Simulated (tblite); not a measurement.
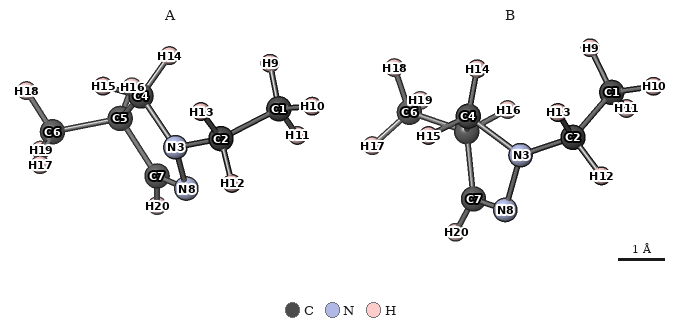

Two geometries of C$_{6}$H$_{12}$N$_{2}$, drawn at one scale. One is the start of a relaxation, the other its converged end. A ball-and-stick model, seen from a free direction.

Level of theory: GFN2-xTB geometry optimisation, gas phase in tblite 0.8.0. 

Question: Which of the two is the end point?

Answer: Structure A is the relaxed one. The energy falls by 1.289 eV in 120 geometry steps. H19 moves most after the best rigid fit: 1.48 Å. Largest moves by element: H 1.48 Å, C 0.87 Å, N 0.82 Å. Some distances before and after: N3–N8 1.397 → 1.346 Å, C6–H19 1.136 → 1.088 Å, C5–C6 1.484 → 1.529 Å, C7–N8 1.301 → 1.271 Å. Bond angles that change, for instance: C2–N3–N8 131.4° → 117.6°, H14–C4–H15 117.5° → 108.6°, N3–C4–C5 95.1° → 103.4°. Groups turn about C5–C6 by about 30°.

Time and hardware: the GFN2-xTB geometry optimisation behind this (20 atoms in its input) took 0.64 s on one thread of Arm Neoverse V2, with a peak memory of 0.18 GiB. The host was shared with other jobs, which can slow a run.
